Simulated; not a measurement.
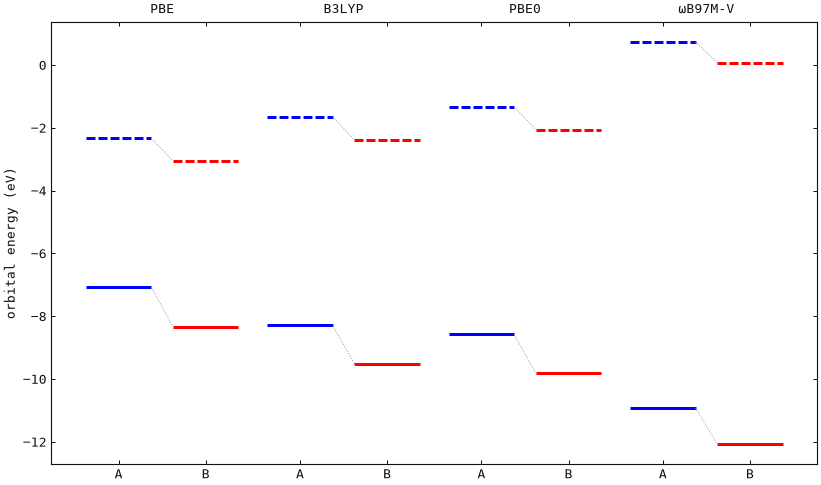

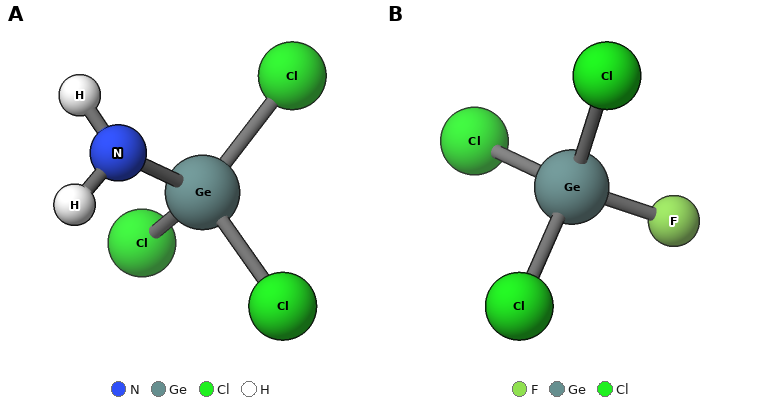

One change: A, GeNH₂Cl₃ (SMILES [NH2][Ge]([Cl])([Cl])[Cl]), becomes B, GeCl₃F (SMILES [F][Ge]([Cl])([Cl])[Cl]). NH₂ on Ge is replaced by F. HOMO (solid) and LUMO (dashed) computed in def2-TZVPP at PBE0-D4/def2-TZVP geometries, both minima by their frequencies, gas phase. Empty levels above zero depend strongly on the basis.

**What does the change do to HOMO and LUMO?**

PBE: the HOMO falls by 1.27 eV, the LUMO falls by 0.73 eV, and the separation goes from 4.75 to 5.28 eV. B3LYP: the HOMO falls by 1.22 eV, the LUMO falls by 0.73 eV, and the separation goes from 6.65 to 7.13 eV. PBE0: the HOMO falls by 1.24 eV, the LUMO falls by 0.73 eV, and the separation goes from 7.25 to 7.76 eV. ωB97M-V: the HOMO falls by 1.16 eV, the LUMO falls by 0.66 eV, and the separation goes from 11.65 to 12.15 eV.

**Do the functionals agree on the effect?**

They agree on the direction for both levels; the HOMO shift lies between −1.27 and −1.16 eV and the LUMO shift between −0.73 and −0.66 eV, while the separations themselves differ by up to 6.9 eV between functionals.
